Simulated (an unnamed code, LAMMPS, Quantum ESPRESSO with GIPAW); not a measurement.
# Melt-quench, DFT and GIPAW on a model borate glass, part 3 of 3

LAMMPS, the unnamed code and Quantum ESPRESSO with GIPAW; PBE.

So far. Step 3 (Field gradients): The largest coupling is 7.2 MHz, on O35 (bridging B-O-B).

**5. Magnetic response**

Level of this step: DFT, PBE, plane-wave PAW (pslibrary 1.0.0 recipes), scalar-relativistic, GIPAW shieldings (Quantum ESPRESSO with GIPAW).

A weak, long-wave magnetic field induces currents, and the field that they make at each nucleus is its shielding.

The input, nmr.in:

```
&inputgipaw
  job = 'nmr'
  prefix = 'x'
  tmp_dir = './tmp/'
  restart_mode = 'from_scratch'
  verbosity = 'low'
  q_gipaw = 0.01
  spline_ps = .true.
  conv_threshold = 1.0d-12
  use_nmr_macroscopic_shape = .true.
  pawproj(1) = .true.
  pawproj(2) = .true.
  pawproj(3) = .true.
/
```

On the command line:

```console
> mpirun -np 4 gipaw.x -in nmr.in > nmr.out
```

Output:

```text
[banner, memory and clock lines left out]
[a note of our patched build left out]

     Parallelizing q-star over 1 images

     IMPORTANT: XC functional enforced from input :
     Exchange-correlation= PBE
                           (   1   4   3   4   0   0   0)
     Any further DFT definition will be discarded
     Please, verify this is what you really want

     Check: negative core charge=   -0.000004

     negative rho (up, down):  1.223E-04 0.000E+00
[...]
projs nearly linearly dependent: l=0  n1,n2= 1, 2  s=  0.99170024
[...]
alpha_pv=     77.2466 eV

     spline_ps is .false., expect some extrapolation errors

     q-space interpolation up to    60.00 Rydberg

     GIPAW job: nmr
     NMR macroscopic correction: yes
             0.6667          0.0000          0.0000
             0.0000          0.6667          0.0000
             0.0000          0.0000          0.6667
[...]
Computing the magnetic susceptibility     isolve=0    ethr=  0.1000E-11
     Starting from scratch
     k-point #    1 of     1      pool #  1

     End of magnetic susceptibility calculation

     f-sum rule (1st term):
          -192.1347          0.1192          0.0932
             0.1117       -192.1495          0.0548
             0.0959          0.0617       -192.1294

     f-sum rule (2nd term):
            -4.6666          0.0081         -0.0006
             0.0081         -4.6364          0.0026
            -0.0011          0.0032         -4.6541

     f-sum rule (should be  -196.8737):
          -196.8013          0.1273          0.0926
             0.1199       -196.7859          0.0574
             0.0948          0.0649       -196.7835

[... susceptibilities left out ...]
     Contributions to the NMR chemical shifts: -------------------------------

     Macroscopic shape contribution in ppm:                    7.73
             7.7323         -0.0011         -0.0664
             0.0234          7.7825          0.0913
            -0.0614          0.0380          7.6630

     Core contribution in ppm:

     Atom  1  B   pos: (  0.601470 -0.008998  0.296132)  core sigma:         165.26
     Atom  2  B   pos: (  0.218245  0.453492  0.894395)  core sigma:         165.26
     Atom  3  B   pos: (  0.044054  0.776414  0.914358)  core sigma:         165.26
     Atom  4  B   pos: (  0.494422  0.466204  0.289647)  core sigma:         165.26
     Atom  5  B   pos: (  0.922067  0.073461  0.414019)  core sigma:         165.26
[...]
Atom 10  B   pos: ( -0.017037  0.775120  0.245689)  core sigma:         165.26
     Atom 11  Ca  pos: (  0.370010  0.734031  0.622218)  core sigma:        1265.05
     Atom 12  Ca  pos: (  0.848827  0.342762  0.090405)  core sigma:        1265.05
     Atom 13  Ca  pos: (  0.259770  0.099031  0.098925)  core sigma:        1265.05
     Atom 14  Ca  pos: (  0.860894  0.572668  0.573896)  core sigma:        1265.05
     Atom 15  Ca  pos: (  0.538831  0.218746  0.666221)  core sigma:        1265.05
     Atom 16  O   pos: (  0.524635  0.932333  0.133615)  core sigma:         271.07
     Atom 17  O   pos: (  0.112698  0.315693  0.944259)  core sigma:         271.07
     Atom 18  O   pos: (  0.155777  0.469790  0.537096)  core sigma:         271.07
     Atom 19  O   pos: (  0.060886  0.208976  0.347028)  core sigma:         271.07
     Atom 20  O   pos: (  0.955730  0.845012  0.763506)  core sigma:         271.07
[...]
Atom 35  O   pos: (  0.576338  0.505344  0.126488)  core sigma:         271.07

     Bare contribution in ppm:

     Atom  1  B   pos: (  0.601470 -0.008998  0.296132)  bare sigma:         -55.86
[...]
Atom  2  B   pos: (  0.218245  0.453492  0.894395)  bare sigma:         -54.11
[...]
Atom  3  B   pos: (  0.044054  0.776414  0.914358)  bare sigma:         -54.62
[...]
Atom 11  Ca  pos: (  0.370010  0.734031  0.622218)  Total sigma:        1132.03
[...]
Ca     11    anisotropy:    -40.20    eta:    0.8735
[...]
Atom 12  Ca  pos: (  0.848827  0.342762  0.090405)  Total sigma:        1068.62
[...]
Ca     12    anisotropy:    -56.99    eta:    0.9237
[...]
Atom 13  Ca  pos: (  0.259770  0.099031  0.098925)  Total sigma:        1054.11
[...]
Ca     13    anisotropy:     71.34    eta:    0.4076
[...]
Atom 14  Ca  pos: (  0.860894  0.572668  0.573896)  Total sigma:        1095.69
[...]
Ca     14    anisotropy:     96.47    eta:    0.3545
[...]
Atom 15  Ca  pos: (  0.538831  0.218746  0.666221)  Total sigma:        1100.91
[...]
Ca     15    anisotropy:     70.28    eta:    0.8082
[...]
Atom 16  O   pos: (  0.524635  0.932333  0.133615)  Total sigma:         138.20
[...]
O      16    anisotropy:    -97.39    eta:    0.9731
[...]
Atom 17  O   pos: (  0.112698  0.315693  0.944259)  Total sigma:          78.93
[...]
O      17    anisotropy:    110.58    eta:    0.4865
[...]
Atom 18  O   pos: (  0.155777  0.469790  0.537096)  Total sigma:          85.17
[...]
O      18    anisotropy:    177.94    eta:    0.5156
[...]
Atom 19  O   pos: (  0.060886  0.208976  0.347028)  Total sigma:         167.13
[...]
O      19    anisotropy:     88.16    eta:    0.5092
[...]
Atom 20  O   pos: (  0.955730  0.845012  0.763506)  Total sigma:         137.94
[...]
O      20    anisotropy:    113.13    eta:    0.7470
[...]
Atom 21  O   pos: (  0.037989  0.863584  0.080104)  Total sigma:         149.00
[...]
O      21    anisotropy:    102.62    eta:    0.4759
[...]
Atom 22  O   pos: (  0.399912  0.437913  0.848976)  Total sigma:         152.36
[...]
O      22    anisotropy:    -97.52    eta:    0.8991
[...]
Atom 23  O   pos: (  0.333301  0.355457  0.283845)  Total sigma:         135.05
[...]
O      23    anisotropy:     94.29    eta:    0.7281
[...]
Atom 24  O   pos: (  0.570819  0.727749  0.869581)  Total sigma:         160.22
[...]
O      24    anisotropy:    -82.35    eta:    0.3147
[...]
Atom 25  O   pos: (  0.764417  0.094440  0.287659)  Total sigma:         153.31
[...]
O      25    anisotropy:     98.76    eta:    0.8793
[...]
Atom 26  O   pos: ( -0.067466  0.603211  0.251291)  Total sigma:          87.61
[...]
O      26    anisotropy:   -138.46    eta:    0.8354
[...]
Atom 27  O   pos: (  0.510250  0.967238  0.453733)  Total sigma:          93.47
[...]
O      27    anisotropy:    149.94    eta:    0.7371
[...]
Atom 28  O   pos: (  0.565176  0.507175  0.455295)  Total sigma:          91.19
[...]
O      28    anisotropy:    169.05    eta:    0.6031
[...]
Atom 29  O   pos: (  0.153577  0.634085  0.878627)  Total sigma:         146.30
[...]
O      29    anisotropy:    -51.48    eta:    0.7749
[...]
Atom 30  O   pos: (  0.391654 -0.007322  0.841104)  Total sigma:          76.95
[...]
O      30    anisotropy:   -223.90    eta:    0.3782
[...]
Atom 31  O   pos: (  0.721916  0.446312  0.834016)  Total sigma:          72.51
[...]
O      31    anisotropy:   -173.66    eta:    0.6058
[...]
Atom 32  O   pos: (  0.863360  0.113384  0.601774)  Total sigma:         156.95
[...]
O      32    anisotropy:    109.30    eta:    0.8613
[...]
Atom 33  O   pos: (  0.715870  0.037678  0.876016)  Total sigma:         134.45
[...]
O      33    anisotropy:   -129.60    eta:    0.9861
[...]
Atom 34  O   pos: ( -0.007274  0.885759  0.400182)  Total sigma:         178.92
[...]
O      34    anisotropy:     98.13    eta:    0.7674
[...]
Atom 35  O   pos: (  0.576338  0.505344  0.126488)  Total sigma:         146.34
[...]
O      35    anisotropy:    105.89    eta:    0.8507
[...]
```

This build of gipaw.x prints that it isn't audited and that its numbers are no references by themselves.

The f-sum rule, a check on cutoff and mesh, is missed by at most 0.090 electrons on its diagonal, or 0.003 an atom. Its off-diagonal terms don't vanish on a single k-point.

**6. NMR parameters atom by atom**

A spectrum shows classes of sites and no single atoms, so each atom is labelled by its neighbours.

Reference lines, from the same functional and files: 11B: δ = (94.1 − σ) / 0.982, zero at BF3·OEt2, fitted to 4 measured sites in BN, Ca(BH4)2, CaB2Si2O8 and Na2Al2B2O7, with a scatter of 0.18 ppm (standard error over the points kept). Those crystals were relaxed in atoms and cell by the unnamed code on the PAW set used for this model (soft_2). The σ that goes into the line is σ_iso plus the shape term of a spherical sample, 7.7 ppm here. No line is used for 43Ca: fewer than four measured compounds were at hand. NaBH4 (an ordered model of a disordered phase, 8 ppm off the line) was left out of the boron fit.

The shape term of the log (7.73 ppm) is taken off the shieldings. Neighbours count within bond cut-offs, each next neighbour once, also across a shared edge; Qn counts bridges to any network cation, and angles are those at anions between two network cations; modifiers count anions within a fixed reach (Li 2.6, Na and Ca 3.0, Sr 3.2, Ba 3.4, K 3.45 Å to O), and bonds to H stay out of an anion's mean; (×n) marks like atoms. Qn is a tetrahedron with n bridging anions; a number in brackets is a coordination number. C_Q is for 11B, 17O and 43Ca.

| atom | surroundings | further | mean bond (Å) | bridge angle (°) | σ_iso (ppm) | span (ppm) | δ_iso (ppm) | C_Q (MHz) | η_Q |
| --- | --- | --- | --- | --- | --- | --- | --- | --- | --- |
| B1 | B[3] | next 2 B | 1.387 | 136 | 70.1 | 37.2 | 16.6 | 2.40 | 0.47 |
| B2 | B[3] | next 2 B | 1.375 | 144 | 73.0 | 58.4 | 13.6 | 2.30 | 0.79 |
| B3 | B[3] | next 3 B | 1.369 | 136 | 72.6 | 9.1 | 14.0 | 2.53 | 0.01 |
| B4 | B[3] | next 2 B | 1.390 | 141 | 71.1 | 42.7 | 15.6 | 2.40 | 0.52 |
| B5 | B[4] | next 4 B | 1.490 | 131 | 86.7 | 6.8 | -0.4 | 0.26 | 0.38 |
| B6 | B[3] | next 3 B | 1.380 | 129 | 69.8 | 28.7 | 16.9 | 2.56 | 0.40 |
| B7 | B[4] | next 3 B | 1.494 | 143 | 85.5 | 20.3 | 0.9 | -1.16 | 0.74 |
| B8 | B[4] | next 3 B | 1.498 | 140 | 84.8 | 17.7 | 1.6 | -1.15 | 0.97 |
| B9 | B[3] | next 2 B | 1.394 | 137 | 71.1 | 63.5 | 15.5 | 2.20 | 0.60 |
| B10 | B[3] | next 2 B | 1.386 | 124 | 71.8 | 62.9 | 14.8 | 2.18 | 0.82 |
| Ca11 | Ca[7] | - | 2.517 | - | 1124 | 52 | - | -3.22 | 0.70 |
| Ca12 | Ca[7] | - | 2.445 | - | 1061 | 75 | - | -2.55 | 0.12 |
| Ca13 | Ca[6] | - | 2.344 | - | 1046 | 81 | - | 4.22 | 0.75 |
| Ca14 | Ca[6] | - | 2.475 | - | 1088 | 108 | - | -5.20 | 0.71 |
| Ca15 | Ca[7] | - | 2.459 | - | 1093 | 89 | - | 3.63 | 0.81 |
| O16 | bridging B-O-B | near 1 Ca | 1.441 | 147 | 130.5 | - | - | -6.58 | 0.40 |
| O17 | non-bridging B-O | near 2 Ca | 1.328 | - | 71.2 | - | - | 3.70 | 0.80 |
| O18 | non-bridging B-O | near 2 Ca | 1.326 | - | 77.4 | - | - | 3.37 | 0.80 |
| O19 | bridging B-O-B | near 2 Ca | 1.466 | 144 | 159.4 | - | - | -6.63 | 0.33 |
| O20 | bridging B-O-B | near 1 Ca | 1.395 | 129 | 130.2 | - | - | -5.68 | 0.65 |
| O21 | bridging B-O-B | near 1 Ca | 1.408 | 123 | 141.3 | - | - | -5.65 | 0.75 |
| O22 | bridging B-O-B | near 2 Ca | 1.470 | 132 | 144.6 | - | - | -5.58 | 0.63 |
| O23 | bridging B-O-B | near 1 Ca | 1.436 | 130 | 127.3 | - | - | -5.75 | 0.38 |
| O24 | bridging B-O-B | near 1 Ca | 1.455 | 145 | 152.5 | - | - | -6.88 | 0.48 |
| O25 | bridging B-O-B | near 1 Ca | 1.457 | 125 | 145.6 | - | - | -6.03 | 0.80 |
| O26 | non-bridging B-O | near 2 Ca | 1.318 | - | 79.9 | - | - | 3.37 | 0.70 |
| O27 | non-bridging B-O | near 2 Ca | 1.351 | - | 85.7 | - | - | 4.13 | 0.42 |
| O28 | non-bridging B-O | near 3 Ca | 1.359 | - | 83.5 | - | - | 4.70 | 0.37 |
| O29 | bridging B-O-B | near 1 Ca | 1.381 | 156 | 138.6 | - | - | -6.54 | 0.43 |
| O30 | non-bridging B-O | near 3 Ca | 1.440 | - | 69.2 | - | - | -3.68 | 0.06 |
| O31 | non-bridging B-O | near 3 Ca | 1.431 | - | 64.8 | - | - | -4.03 | 0.23 |
| O32 | bridging B-O-B | near 1 Ca | 1.426 | 131 | 149.2 | - | - | -6.01 | 0.36 |
| O33 | bridging B-O-B | near 2 Ca | 1.484 | 128 | 126.7 | - | - | -5.54 | 0.95 |
| O34 | bridging B-O-B | near 1 Ca | 1.439 | 126 | 171.2 | - | - | -6.18 | 0.48 |
| O35 | bridging B-O-B | near 1 Ca | 1.449 | 153 | 138.6 | - | - | -7.20 | 0.68 |

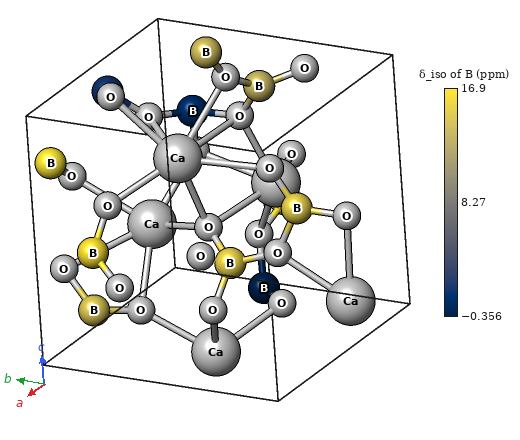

The B atoms coloured by δ_iso. Bonds to atoms that aren't drawn are left out. Some periodic images of atoms are drawn too.

Gathered by surroundings (P_Q = |C_Q| (1 + η²/3)^½):

| nucleus | surroundings | atoms | scale | mean (ppm) | range (ppm) | mean P_Q (MHz) |
| --- | --- | --- | --- | --- | --- | --- |
| 11B | B[3] | 7 | δ_iso | 15.3 | 13.6 to 16.9 | 2.49 |
| 11B | B[4] | 3 | δ_iso | 0.7 | -0.4 to 1.6 | 0.95 |
| 17O | non-bridging B-O | 7 | σ_iso | 76.0 | 64.8 to 85.7 | 4.03 |
| 17O | bridging B-O-B | 13 | σ_iso | 142.7 | 126.7 to 171.2 | 6.51 |
| 43Ca | Ca[6] | 2 | σ_iso | 1067 | 1046 to 1088 | 5.10 |
| 43Ca | Ca[7] | 3 | σ_iso | 1093 | 1061 to 1124 | 3.35 |

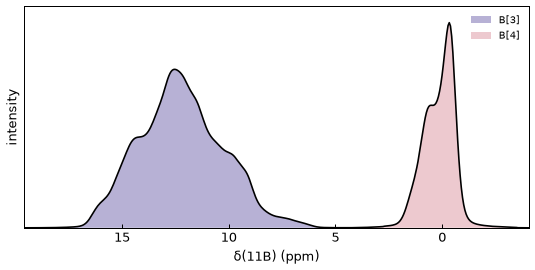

Simulated spectrum: 11B fast MAS, 16.4 T (224.1 MHz), central transition to second order, lines broadened by 0.6 ppm; rigid lattice, with dipolar and J couplings and satellite transitions left out. Well-separated maxima, weaker and overlapping ones left out (ppm: height): 12.5: 0.77, -0.3: 1.00.

**7. Result**

One setting is changed on the same model to see how far the values hang on it.

Mean and r.m.s. change of σ_iso (ppm) by element against the run above.

```
                                           run  B mean  B r.m.s.  O mean  O r.m.s.  Ca mean  Ca r.m.s.
atoms and cell as quenched, not relaxed by DFT    +7.4       9.2    +5.3      29.7    +16.1       31.5
```

**8. Results**

| Item | Value |
| --- | --- |
| non-bridging anions per network cation | 0.70 |
| share of four-coordinate boron | 3 of 10 |
| 11B, B with 3 neighbours | 7 atoms, mean δ_iso 15.3 ppm, mean P_Q 2.49 MHz |
| 11B, B with 4 neighbours | 3 atoms, mean δ_iso 0.7 ppm, mean P_Q 0.95 MHz |
| 17O, non-bridging B-O | 7 atoms, mean σ_iso 76.0 ppm, mean P_Q 4.03 MHz |
| 17O, bridging B-O-B | 13 atoms, mean σ_iso 142.7 ppm, mean P_Q 6.51 MHz |
| 43Ca, Ca with 6 neighbours | 2 atoms, mean σ_iso 1067 ppm, mean P_Q 5.10 MHz |
| 43Ca, Ca with 7 neighbours | 3 atoms, mean σ_iso 1093 ppm, mean P_Q 3.35 MHz |

**Reading.** The 35 atoms fall into 6 classes of surroundings; 11B covers δ_iso -0.4 to 16.9 ppm over B[3] and B[4]. Higher coordination shields B: the mean shift drops by 15 ppm for each further neighbour. Planar BO3 has the far larger coupling (P_Q 2.5 against 0.9 MHz), which broadens its line and pulls it towards the narrow BO4 line, the more so the weaker the magnet. Non-bridging oxygens have smaller couplings than bridging ones (mean P_Q 4.0 against 6.5 MHz), as their bonds to the modifiers are more ionic. The 43Ca shift (read from the shieldings) falls as the mean bond lengthens (correlation -0.90 over 5 atoms). The cell shrank by 4.1 % in volume. With atoms and cell as quenched, not relaxed by DFT the shieldings of Ca move most, by 31.5 ppm r.m.s. The shares of structural units belong to this one small cell, cooled at 20 K/ps, and are not those of a real glass; strain and the lack of motion tend to raise C_Q of tetrahedral and modifier sites. Four-coordinate boron with a non-bridging oxygen, which this model holds, is rare in real glasses and comes from the quench potential. The cell's shape was held, which leaves principal stresses that differ by up to 7.4 GPa. In tests on four oxide crystals this set-up gave field gradients 4 to 9 % above those of a second PAW code at oxygen, and 6 % below at Al in corundum. Semilocal functionals place the empty d states of Ca too low, which deshields neighbouring O and F too much. The response used a single k-point, (¼, ¼, ¼). In tests on three oxide cells of about 25 atoms that left errors of 1 to 3.5 ppm on Si and Al, under 1 ppm on B, Li and H and 5 to 12 ppm on O (r.m.s., against a shifted 2×2×2 mesh); other nuclei were not tested. Spans missed by up to 10 ppm on Si and Al and by tens of ppm on O, so none are given for anions.

[Banner, clock, file and message-heading lines were taken out of the pw.x and gipaw.x logs.]

[Logs are printed without paths, hosts, clocks, repeated set-up lines and the standing remarks that a program may print on its own settings, such as how far it seeks lower states.]

[Hosts, paths, dates, database ids (printed as entryN), source tags and the programs' standing remarks are cut or masked in the printed files.]

[Where a shifted k mesh is named, it is that of the shielding runs; field gradients and relaxations by the unnamed code can have run on the unshifted mesh.]

[This study's Quantum ESPRESSO runs used a patched development version (8.0dev).]
